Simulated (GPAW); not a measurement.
# Work function of puckered SnTe monolayer at several levels, part 3 of 3

Wanted: work functions and dipole of puckered SnTe monolayer, with the cost of each level. Where a layer proves gapped, the work function hangs on where the smearing puts the Fermi level, and the band edges take its place.

GPAW 26.7.0; GPAW, PAW setups; layer in a repeated cell with vacuum, relaxation of atoms and in-plane cell (the session's first sound run).

So far, upper work function (eV): step 3 (plane waves, PBE) 3.79; step 7 (OptPBE vdW: xc = "optPBE-vdW", GPAW, PAW setups, GPAW) 3.95; step 8 (self-consistent run: xc = "RPBE") 3.66; step 9 (real-space grid: mode = "fd", PBE, GPAW) 3.79; step 10 (atomic orbitals: mode = "lcao", PBE, GPAW) 3.73.

## 11. Cost and result by level

Times are for 1 thread of Arm Neoverse V1, shared host. The runs compared:

```
no.         run  upper ionisation energy (eV)   time  memory (GiB)
  1          pw                         4.387   79 s          0.28
  2         LDA                         4.693   77 s          0.28
  3      revPBE                         4.279   86 s          0.28
  4     vdW DF2                         4.687   98 s          0.49
  5  optPBE vdW                         4.560   94 s          0.49
  6        RPBE                         4.269   87 s          0.28
  7          fd                         4.387  5 min           1.1
  8        lcao                         4.352   46 s          0.35
```

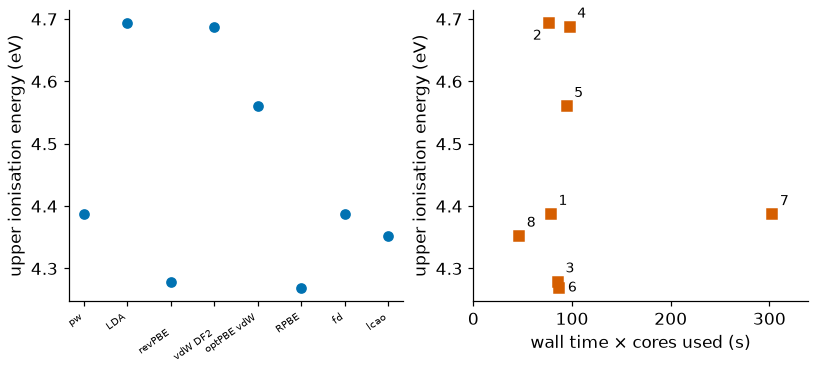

The series as plots; the last panel sets the first result against cost, with the runs numbered as in the table.

## 12. Side by side

Results and costs are gathered.

This step: comparison of work functions, dipole and cost (GPAW 26.7.0).

Ladder, by row:

```
      step  code  work function, upper (eV)  work function, lower (eV)  dipole (e Å)  wall time (s)  peak memory (GiB)  threads
        pw  GPAW                      3.789                      3.789      -4.69e-4          78.53               0.28        1
       LDA  GPAW                      4.105                      4.105      -4.78e-4          77.13               0.28        1
    revPBE  GPAW                      3.673                      3.673      -4.71e-4          85.63               0.28        1
   vdW-DF2  GPAW                      4.075                      4.075      -4.67e-4           97.5               0.49        1
optPBE-vdW  GPAW                      3.946                      3.946      -4.70e-4          94.45               0.49        1
      RPBE  GPAW                      3.661                      3.661      -4.70e-4          86.53               0.28        1
        fd  GPAW                       3.79                      3.789      -6.50e-6          302.9               1.05        1
      lcao  GPAW                      3.734                      3.734      -6.80e-6          46.38               0.35        1
```

## 13. A changed run

One more run, with changed settings.

This step: GPAW, PAW setups; slab in vacuum (GPAW 26.7.0).

Input file run.py:

```python
import json
import numpy as np
from ase import Atoms
from gpaw import GPAW

slab = Atoms(
    ['Sn', 'Te', 'Te', 'Sn'],
    positions=[
        [0.10185, 0.00000, 7.23149],
        [2.21097, 2.26252, 7.00000],
        [4.52375, 0.00000, 10.15580],
        [2.41466, 2.26252, 9.92426]],
    cell=[[4.62549, -0.0, 0.0], [0.0, 4.52505, 0.0], [0.0, 0.0, 17.1558]],
    pbc=[True, True, False])

slab.calc = GPAW(mode='fd', h=0.4, xc='PBE', kpts={'size': (6, 6, 1), 'gamma': True},
                 occupations={'name': 'fermi-dirac', 'width': 0.05}, nbands='200%',
                 convergence={'density': 1e-05}, maxiter=100,
                 poissonsolver={'dipolelayer': 'xy'},
                 symmetry={'tolerance': 1e-3}, txt='slab.txt')
result = {}
energy = slab.get_potential_energy()
fermi = slab.calc.get_fermi_level()
v = slab.calc.get_electrostatic_potential().mean((0, 1)) - fermi
n = slab.calc.get_pseudo_density().mean((0, 1))
L = slab.cell[2, 2]
z = np.arange(len(v)) * L / len(v)
low, high = slab.positions[:, 2].min(), slab.positions[:, 2].max()
below, above = np.interp([low - 4.8, high + 4.8], z, v)
slopes = [np.interp(x, z, np.gradient(v, z)) for x in (low - 4.8, high + 4.8)]
eps = np.array([[slab.calc.get_eigenvalues(k, s) for k in range(len(slab.calc.get_ibz_k_points()))]
                for s in range(slab.calc.get_number_of_spins())]) - fermi
top, bottom = eps[eps < 0].max(), eps[eps > 0].min()
dipole = slab.get_dipole_moment()[2]
print(f'energy {energy:.4f} eV, Fermi level {fermi:.4f} eV, dipole {dipole:.5f} e A')
print(f'potential 4.8 A off the faces, from the Fermi level: lower {below:.4f} eV, upper {above:.4f} eV')
print(f'slope of the potential there: lower {slopes[0]:.5f}, upper {slopes[1]:.5f} eV/A')
print(f'nearest levels on the mesh: {top:.4f} and {bottom:.4f} eV')
print('magnetic moment', round(slab.get_magnetic_moment(), 3))
result.update(energy=energy, fermi=fermi, dipole=dipole, below=below, above=above, slopes=slopes, edges=[top, bottom],
              z=z.tolist(), v=v.tolist(), n=n.tolist(), positions=slab.positions.tolist(),
              forces=slab.get_forces(apply_constraint=False).tolist(), moments=slab.get_magnetic_moments().tolist())
json.dump(result, open('result.json', 'w'))
```

Command:

```sh
$ OMP_NUM_THREADS=1 OPENBLAS_NUM_THREADS=1 python run.py
```

The log of the run:

```text
energy -18.0847 eV, Fermi level -3.7902 eV, dipole -0.00001 e A
potential 4.8 A off the faces, from the Fermi level: lower 3.7901 eV, upper 3.7902 eV
slope of the potential there: lower -0.00025, upper 0.00025 eV/A
nearest levels on the mesh: -0.6115 and 0.6701 eV
magnetic moment 0.0
```

Wall time 42 s (1 thread of Arm Neoverse V1, shared host); peak memory 0.22 GiB.

The run finished. A setting was moved off its sound value on purpose, so it serves as a test and not as the result.

The fault put into the input: a grid far too coarse (mode = "fd" and h = 0.4).

Side by side:

```
                    quantity  this run  sound run  difference
    upper work function (eV)    3.7902     3.7892     0.00102
    lower work function (eV)    3.7901     3.7892      9.8e-4
upper ionisation energy (eV)    4.4016     4.3869      0.0148
```

## 14. Results

```yaml
work_function_both_faces_fermi_level_placed_in_the_gap_by_the_smearing: 3.79 eV
ionisation_energy_from_the_upper_face_highest_filled_level_on_the_mesh: 4.39 eV
electron_affinity_from_the_upper_face_lowest_empty_kohn_sham_level_on_the_mesh: 3.13 eV
dipole_along_the_normal: -4.7e-4 e Å, near the numerical noise
```

In words: With plane waves and PBE the ionisation energy from the upper face is 4.39 eV and the Kohn-Sham electron affinity 3.13 eV. The levels nearest the Fermi level on the mesh lie 1.26 eV apart, so the slab is gapped there: the smearing puts the Fermi level inside the gap, and from either face the ionisation energy is the work function plus 0.60 eV. Both are Kohn-Sham levels on the mesh, and semilocal gaps are too small, so the affinity tends to come out too large and the ionisation energy too small. Work functions of a gapped slab move with the place of the Fermi level in the gap; over the runs without a planted fault the highest filled level on the mesh lies 4.27 (RPBE) to 4.69 eV (LDA) under the upper vacuum level. With elements this heavy, spin-orbit coupling can move band edges by tenths of an eV. The small printed dipole stands for a step of 4.1 meV from the lower to the upper face, and the probes find 0.018 meV; values this small are near the numerical noise of both. The layer's cell and atoms come from the relaxation; spin-orbit coupling and temperature are left out.

[Logs are printed without paths, hosts, clocks, repeated set-up lines and the standing remarks that a program may print on its own settings, such as how far it seeks lower states.]

[Hosts, paths, dates, database ids (printed as entryN), source tags and the programs' standing remarks are cut or masked in the printed files.]
